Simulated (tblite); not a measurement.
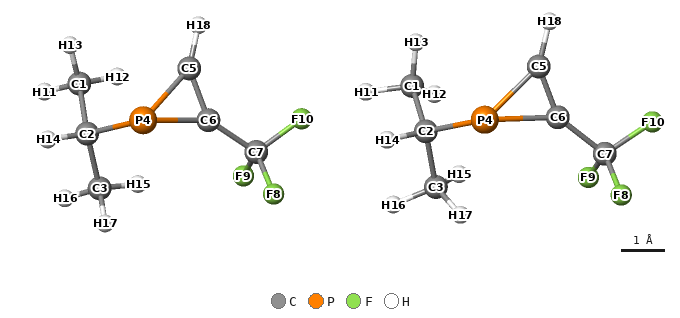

Two geometries of C6H8F3P, drawn at one scale. One is the start of a relaxation, the other its converged end. The picture is a ball-and-stick view, seen at a tilt.

Theory: tblite 0.8.0, GFN2-xTB geometry optimisation, gas phase. 

Which one is relaxed?

The left one is the relaxed one. After 68 geometry steps the energy has fallen by 1.187 eV. The atom that moves furthest after the best rigid fit is H12 (0.84 Å). By element the largest moves are H 0.84 Å, C 0.37 Å, P 0.30 Å, F 0.27 Å. Near-neighbour distances that change, for instance: C2–P4 1.817 → 1.896 Å, C1–C2 1.471 → 1.524 Å, C1–H11 1.141 → 1.089 Å, C6–C7 1.512 → 1.472 Å. Bond angles that change, for instance: C2–P4–C5 123.9° → 101.7°, C2–P4–C6 120.7° → 101.8°, C5–C6–C7 149.7° → 141.9°. Among other motions, torsion angles change about C1–C2 by about 25°, C2–C3 by about 25°, C6–C7 by about 20°.
